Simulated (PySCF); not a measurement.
# Geometry relaxation of C6H7NSn

The run: geometry relaxation of C6H7NSn, SMILES N#CC1=C[C@@H]([SnH3])C=C1. Method and program: PBE0-D3(BJ)/def2-SVP geometry optimisation from the GFN2-xTB point and Hessian, gas phase (PySCF 2.14.0).

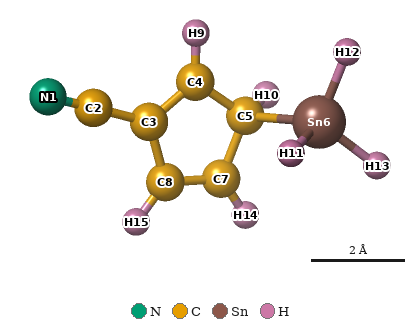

Figure 1. The structure as given in the input (ball-and-stick view, seen at a tilt; atoms are numbered from 1 in the order of the input). Sticks mark near contacts. Bond lengths as drawn: C–C 1.35 to 1.47 Å, C–H 1.07 to 1.09 Å, C–N 1.15 Å, C–Sn 2.21 Å and H–Sn 1.66 to 1.67 Å.

**Results in brief**

```tsv
quantity	value
outcome	converged
total energy	−501.293761 hartree
hardware	1 CPU thread, shared host
wall time	4 min
peak memory	0.68 GiB
```

**The input**
```
{"job": {"xc": "PBE0", "basis": "def2-SVP", "kind": "refine"}, "charge": 0, "multiplicity": 1}
N     -0.475295     4.725595     0.879991
C     -0.785459     3.620875     0.891026
C     -1.171500     2.271329     0.910673
C     -0.426349     1.211347     0.494837
C     -1.190264    -0.013932     0.731160
Sn    -0.210505    -1.001982     2.453914
C     -2.492355     0.456770     1.225688
C     -2.457264     1.795346     1.363418
H      0.554898     1.244122     0.057888
H     -1.200602    -0.747233    -0.069749
H     -0.145014     0.060703     3.729189
H      1.335545    -1.486618     2.040811
H     -1.084564    -2.356497     2.898863
H     -3.321893    -0.194818     1.430877
H     -3.241677     2.436007     1.723369
```

The first line tells a small driver script what to run in PySCF; the rest is the geometry in Å.

Launch command:
```bash
OMP_NUM_THREADS=1 python <driver script> task.json out
```

**The program's output**
```
step      E/eV     max force
  0    -13640.76832   1.6705
  1    -13640.87299   0.8297
  2    -13640.89507   0.1024
  3    -13640.89747   0.1618
  4    -13640.89785   0.0345
  5    -13640.89800   0.0301
  6    -13640.89804   0.0073
```

**Trajectory as extended XYZ (Å, eV, eV/Å), 7 frames, from step=0 to step=6**
```
15
Properties=species:S:1:pos:R:3:forces:R:3 step=0 energy=-13640.76832
N    -0.4753    4.7256    0.8800    0.4340   1.6130  -0.0210
C    -0.7855    3.6209    0.8910   -0.1040  -0.7410   0.0200
C    -1.1715    2.2713    0.9107   -0.2550  -0.2150   0.0500
C    -0.4263    1.2113    0.4948    0.0990  -0.4180  -0.0080
C    -1.1903   -0.0139    0.7312   -0.0630   0.3040   0.1430
Sn   -0.2105   -1.0020    2.4539   -0.1300   0.1060  -0.2570
C    -2.4924    0.4568    1.2257    0.1700  -0.5110  -0.0480
C    -2.4573    1.7953    1.3634    0.0180   0.3260  -0.0040
H     0.5549    1.2441    0.0579    0.5520   0.0930  -0.1980
H    -1.2006   -0.7472   -0.0697    0.0890  -0.4690  -0.2900
H    -0.1450    0.0607    3.7292   -0.0380   0.5630   0.4530
H     1.3355   -1.4866    2.0408    0.5700  -0.1380  -0.2960
H    -1.0846   -2.3565    2.8989   -0.4270  -0.4950   0.0520
H    -3.3219   -0.1948    1.4309   -0.4940  -0.3200   0.1760
H    -3.2417    2.4360    1.7234   -0.4210   0.3020   0.2280
15
Properties=species:S:1:pos:R:3:forces:R:3 step=1 energy=-13640.87299
N    -0.4489    4.7268    0.9091    0.2270   0.7980   0.0020
C    -0.7682    3.6181    0.9121   -0.0650  -0.3690   0.0120
C    -1.1713    2.2629    0.9155   -0.0960  -0.1010   0.0120
C    -0.4263    1.2013    0.4788    0.0960  -0.1620  -0.0170
C    -1.1955   -0.0207    0.7061   -0.0060   0.0290   0.0300
Sn   -0.2133   -0.9802    2.4611    0.0040  -0.0090   0.0080
C    -2.4947    0.4381    1.2173    0.0220  -0.2500  -0.0040
C    -2.4563    1.7835    1.3735   -0.0400   0.1780   0.0130
H     0.5619    1.2470    0.0383    0.2500   0.0340  -0.0820
H    -1.1818   -0.7898   -0.0724    0.0510  -0.1960  -0.0810
H    -0.1703    0.1572    3.7231   -0.0270   0.1030   0.0130
H     1.3601   -1.4745    2.0100    0.0440   0.0060  -0.0720
H    -1.1338   -2.3539    2.8964   -0.0680  -0.0370  -0.0330
H    -3.3319   -0.2147    1.4315   -0.2140  -0.1530   0.0890
H    -3.2420    2.4200    1.7616   -0.1790   0.1280   0.1100
15
Properties=species:S:1:pos:R:3:forces:R:3 step=2 energy=-13640.89507
N    -0.4142    4.7180    0.9630    0.0260   0.0990   0.0010
C    -0.7505    3.6086    0.9407    0.0020  -0.0330   0.0110
C    -1.1714    2.2499    0.9171   -0.0010   0.0050   0.0020
C    -0.4271    1.1882    0.4612    0.0340  -0.0370   0.0000
C    -1.1996   -0.0342    0.6830   -0.0270  -0.0250  -0.0870
Sn   -0.2183   -0.9511    2.4616   -0.0130   0.0550   0.0210
C    -2.4980    0.4172    1.2078   -0.0020  -0.0680   0.0130
C    -2.4563    1.7675    1.3798   -0.0440   0.0650   0.0150
H     0.5671    1.2424    0.0209    0.0450  -0.0020  -0.0080
H    -1.1674   -0.8303   -0.0760    0.0140   0.0030   0.0430
H    -0.1922    0.2434    3.6772   -0.0070   0.0050  -0.0210
H     1.3504   -1.4482    1.9943    0.0370  -0.0060  -0.0210
H    -1.1569   -2.3116    2.9030   -0.0250  -0.0310   0.0030
H    -3.3377   -0.2387    1.4336   -0.0310  -0.0320   0.0200
H    -3.2401    2.3999    1.7947   -0.0070   0.0040   0.0090
15
Properties=species:S:1:pos:R:3:forces:R:3 step=3 energy=-13640.89747
N    -0.3790    4.6963    1.0234   -0.0490  -0.1540  -0.0080
C    -0.7280    3.5895    0.9756    0.0350   0.0860   0.0040
C    -1.1657    2.2336    0.9223    0.0050   0.0280  -0.0060
C    -0.4335    1.1705    0.4408   -0.0170   0.0160   0.0190
C    -1.2161   -0.0468    0.6519   -0.0080   0.0050  -0.0060
Sn   -0.2242   -0.9184    2.4567    0.0000   0.0570   0.0360
C    -2.5066    0.4047    1.1946    0.0110   0.0190   0.0070
C    -2.4522    1.7554    1.3867    0.0010  -0.0020  -0.0070
H     0.5603    1.2218   -0.0037    0.0020  -0.0030   0.0060
H    -1.1776   -0.8578   -0.0897    0.0030   0.0180   0.0240
H    -0.2297    0.3188    3.6352   -0.0040  -0.0550  -0.0540
H     1.3585   -1.3961    2.0009   -0.0140   0.0000   0.0010
H    -1.1430   -2.2886    2.9245    0.0070   0.0100  -0.0080
H    -3.3489   -0.2497    1.4210    0.0040  -0.0010   0.0030
H    -3.2265    2.3880    1.8218    0.0250  -0.0230  -0.0100
15
Properties=species:S:1:pos:R:3:forces:R:3 step=4 energy=-13640.89785
N    -0.3842    4.6993    1.0000    0.0090   0.0110   0.0090
C    -0.7292    3.5922    0.9660   -0.0180  -0.0280  -0.0090
C    -1.1655    2.2367    0.9225    0.0000   0.0020   0.0020
C    -0.4314    1.1725    0.4477   -0.0060   0.0020  -0.0010
C    -1.2151   -0.0439    0.6592    0.0000   0.0020  -0.0030
Sn   -0.2244   -0.9217    2.4572    0.0100  -0.0240  -0.0110
C    -2.5057    0.4081    1.2005   -0.0030   0.0100  -0.0040
C    -2.4522    1.7595    1.3868    0.0060  -0.0080   0.0000
H     0.5648    1.2219    0.0075   -0.0150  -0.0020   0.0030
H    -1.1761   -0.8548   -0.0818    0.0000   0.0080   0.0100
H    -0.2380    0.2971    3.6454   -0.0010   0.0110   0.0070
H     1.3595   -1.3910    1.9968   -0.0130   0.0020   0.0070
H    -1.1407   -2.3004    2.9038    0.0080   0.0080   0.0010
H    -3.3474   -0.2466    1.4305    0.0140   0.0110  -0.0060
H    -3.2267    2.3921    1.8198    0.0090  -0.0060  -0.0040
15
Properties=species:S:1:pos:R:3:forces:R:3 step=5 energy=-13640.89800
N    -0.3811    4.6963    1.0124   -0.0080  -0.0290  -0.0010
C    -0.7295    3.5901    0.9702    0.0070   0.0240   0.0020
C    -1.1667    2.2355    0.9218    0.0030   0.0040  -0.0010
C    -0.4327    1.1721    0.4453    0.0020   0.0000  -0.0030
C    -1.2153   -0.0445    0.6569   -0.0010  -0.0050  -0.0080
Sn   -0.2236   -0.9190    2.4567   -0.0010   0.0000   0.0040
C    -2.5059    0.4066    1.1979   -0.0010   0.0010   0.0000
C    -2.4527    1.7574    1.3857   -0.0020  -0.0010   0.0000
H     0.5625    1.2221    0.0040   -0.0020   0.0000   0.0010
H    -1.1757   -0.8557   -0.0834    0.0010   0.0030   0.0050
H    -0.2324    0.3074    3.6386    0.0000  -0.0010  -0.0030
H     1.3572   -1.3960    1.9972    0.0000   0.0010   0.0010
H    -1.1420   -2.2923    2.9133    0.0010   0.0010   0.0010
H    -3.3472   -0.2483    1.4263    0.0020   0.0010   0.0000
H    -3.2272    2.3893    1.8191    0.0010   0.0000   0.0010
15
Properties=species:S:1:pos:R:3:forces:R:3 step=6 energy=-13640.89804
N    -0.3785    4.6938    1.0180   -0.0020  -0.0070   0.0010
C    -0.7278    3.5881    0.9734    0.0010   0.0040  -0.0010
C    -1.1661    2.2340    0.9221    0.0010   0.0010  -0.0010
C    -0.4335    1.1707    0.4429    0.0000   0.0030   0.0020
C    -1.2166   -0.0456    0.6539   -0.0010  -0.0010  -0.0010
Sn   -0.2243   -0.9164    2.4562   -0.0010   0.0050   0.0050
C    -2.5064    0.4057    1.1965    0.0000   0.0010   0.0010
C    -2.4520    1.7563    1.3866   -0.0020   0.0000   0.0000
H     0.5614    1.2206    0.0008    0.0010   0.0000   0.0000
H    -1.1766   -0.8577   -0.0851    0.0000   0.0000   0.0010
H    -0.2360    0.3138    3.6345    0.0000  -0.0040  -0.0040
H     1.3576   -1.3917    1.9992    0.0000   0.0000   0.0000
H    -1.1404   -2.2900    2.9159    0.0000   0.0000   0.0000
H    -3.3479   -0.2489    1.4248    0.0000  -0.0010   0.0010
H    -3.2253    2.3881    1.8223    0.0020  -0.0020  -0.0010
```

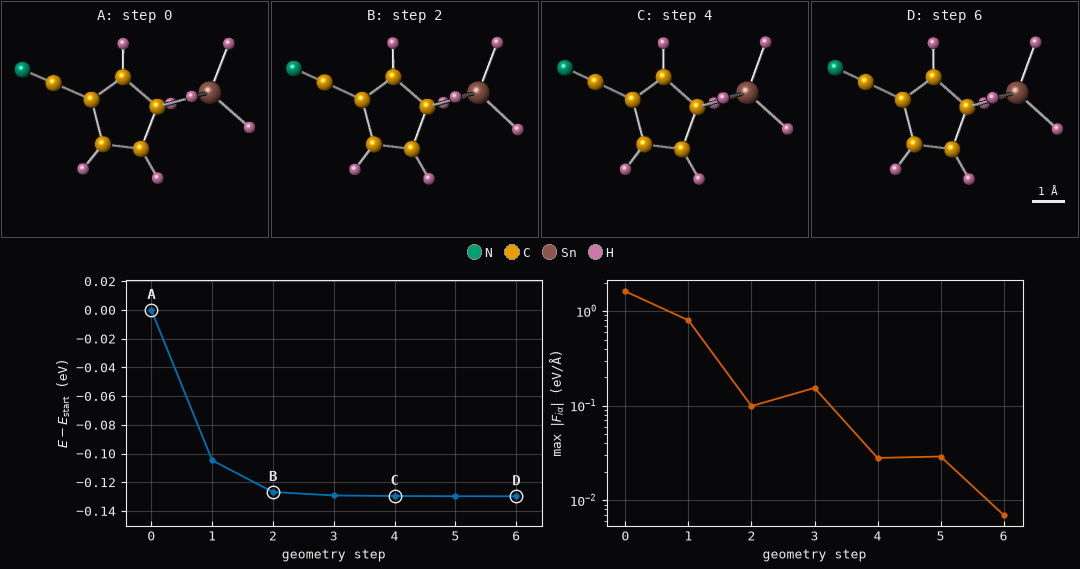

Figure 2. Frames of the relaxation (ball-and-stick view, seen at a tilt) above the curves, on which the letters mark them (steps are counted from 0).

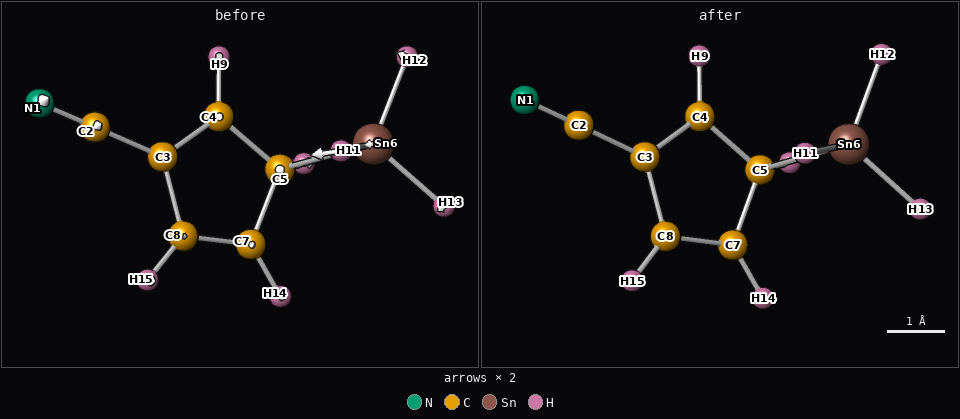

Figure 3. Before (left) and after (right) the relaxation, at one scale (ball-and-stick view, seen at a tilt). The white arrows give the displacements, magnified 2 times. The energy falls by 0.130 eV in 6 geometry steps. Largest force component: 1.6 eV/Å at the start, 0.007 eV/Å at the end. H11 moves most after the best rigid fit: 0.29 Å. By element the largest moves are H 0.29 Å, N 0.17 Å, C 0.11 Å, Sn 0.09 Å. Among the contacts that change: Sn6–H11 1.661 → 1.704 Å, Sn6–H12 1.672 → 1.714 Å, C2–C3 1.404 → 1.424 Å, C5–Sn6 2.215 → 2.234 Å. Among the angles that change: C4–C5–Sn6 105.6° → 101.7°, C5–Sn6–H11 109.2° → 105.9°, H11–Sn6–H12 109.8° → 113.0°. (Atoms are counted from 1 in the order of the input.)

Hardware: one thread of Arm Neoverse N1. The machine was shared with other jobs.
